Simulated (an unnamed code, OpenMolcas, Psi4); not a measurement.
## How methods differ on Ge2H6 (SMILES [GeH3][GeH3])

Ge2H6 has 8 atoms, charge 0, and is taken as a singlet. As SMILES, `[GeH3][GeH3]`. Geometry: relaxed at PBE0-D4/def2-TZVP.

```xyz
8

Ge   -0.5692    0.2819   -1.0299
Ge    0.5692   -0.2819    1.0299
H    -0.3605   -0.8252   -2.0758
H    -2.0775    0.4423   -0.7801
H    -0.0232    1.6020   -1.5979
H     0.3674    0.8291    2.0731
H     2.0763   -0.4505    0.7785
H     0.0175   -1.5977    1.6022
```

Quantity: the vertical ionisation energy (to the doublet cation), in eV. The values are calculated.

| level | kind | program | value (eV) | CPU time (all runs) |
| --- | --- | --- | --- | --- |
| HF/6-31G* (spherical functions) | Hartree–Fock | OpenMolcas | 9.61 | – |
| PBE/6-31G* (spherical functions) | GGA | OpenMolcas | 10.07 | – |
| TPSS/6-31G* (spherical functions) | meta-GGA | OpenMolcas | 10.19 | – |
| TPSSh/6-31G* (spherical functions) | hybrid meta-GGA | Psi4 | 10.24 | – |
| HSE06/6-31G* (spherical functions) | range-separated hybrid | unnamed code | 10.22 | 13 s |
| B2PLYP/6-31G* (density fitting for correlation, spherical functions) | double hybrid | Psi4 | 10.17 | – |
| B2PLYP/6-31G* (spherical functions) | double hybrid | unnamed code | 10.17 | 14 s |
| DSD-PBEP86/6-31G* (density fitting for correlation, spherical functions) | double hybrid | Psi4 | 10.20 | – |
| RPA@PBE0/6-31G* (spherical functions) | RPA | unnamed code | 9.98 | 17 s |
| BCCD(T)/6-31G* (spherical functions) | coupled cluster or CI | unnamed code | 10.01 | 35 s |

All-electron rows without a relativistic Hamiltonian named are non-relativistic. The values span 9.61 to 10.24 eV. In the correlated wave-function rows the outer d shell of Ge is correlated, in sets not made for it. Times are those of the runs behind each value, whatever else they computed, on shared processors of several kinds: orders of magnitude only.

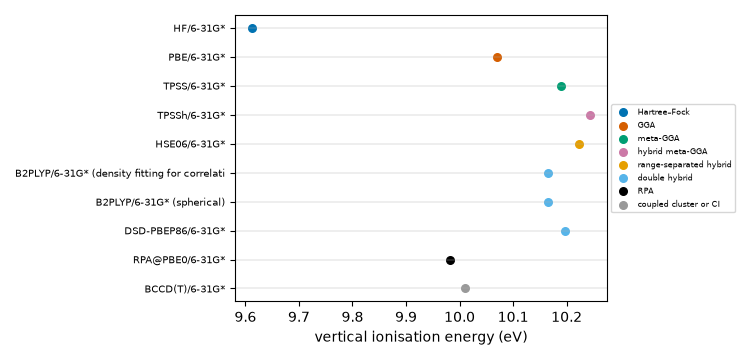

The values of the table, level by level.

Hardware for the timed run behind this: one thread of Arm Neoverse N1. The host was shared with other jobs.
